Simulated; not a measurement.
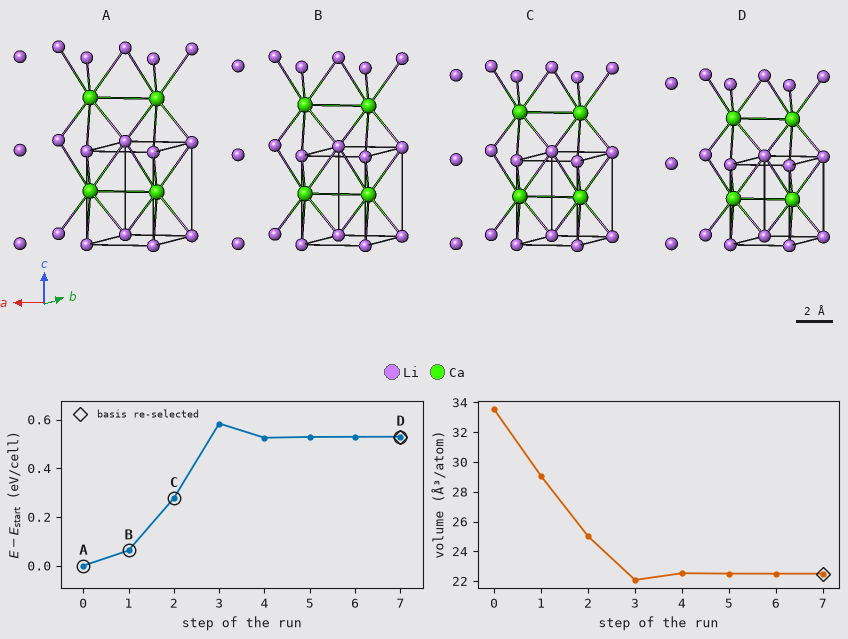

Frames of a relaxation of crystalline LiCa (a generated structure, set up in P-6m2), marked on the history of the run. Style: ball-and-stick. Shown: the cell of the calculation, repeated 2 × 1 × 2 with one cell outlined, from a free direction.

The run lets cell and atoms move.

Level of theory: Kohn-Sham DFT of a periodic cell, PBE, built-in PAW.

Input
```yaml
crystal:
  lattice:
    - [3.79269, 0.0, 0.0]
    - [-1.89634, 3.28457, 0.0]
    - [0.0, 0.0, 5.38518]
  atoms:
    - { symbol: Li, position: [0.0, 0.0, 0.0] }
    - { symbol: Ca, position: [0.33333, 0.66667, 0.5] }
hamiltonian:
  xc: pbe
  pseudopotentials: { kind: paw }
kpoints:
  mp_grid: { grid: [8, 8, 5] }
scf:
  occupations: { method: fermi_dirac, width: 0.05 }
output:
  forces: true
  stress: true
  eigenvalues: true
relax:
  f_tol: 0.01
  max_steps: 40
  cell: { stress_tol: 0.05, p_target: 10.0 }
```

Run as
```bash
dft run input.yaml --threads 2 --pin off --max-ram 5632MiB --backend cpu --events-out ev --progress --plain --runs-dir out
```

What happens along the run?

Answer. The energy rises by 0.530 eV per cell of the calculation in 6 accepted moves (7 points after the start). With the target pressure of 10 GPa, the enthalpy E + pV changes by −0.849 eV per cell of the calculation. All forces vanish by symmetry, so only the cell relaxes. The pressure goes from −0.02 to 10.00 GPa. At 1 point the geometry stayed and the basis and grid were re-selected for the new cell (energy shift of 0.4 meV per cell of the calculation at most each time). The atoms keep their places relative to the cell (all moves are under 0.005 Å). The volume changes by −32.9 %, with a = b 3.793 → 3.353 Å (−11.6 %), c 5.385 → 4.622 Å (−14.2 %). Some distances before and after: Ca–Li 3.471 → 3.015 Å, Ca–Ca 3.793 → 3.353 Å. The space group stays P-6m2 (No. 187). The run took 11 s on 2 threads of Arm Neoverse V1, on a shared host, peak memory 0.33 GiB. From step 0 to 1: volume −13.4 %, energy +62.6 meV per cell of the calculation. From step 1 to 2: volume −13.9 %, energy +0.215 eV per cell of the calculation. From step 2 to 7: volume −10.1 %, energy +0.252 eV per cell of the calculation.
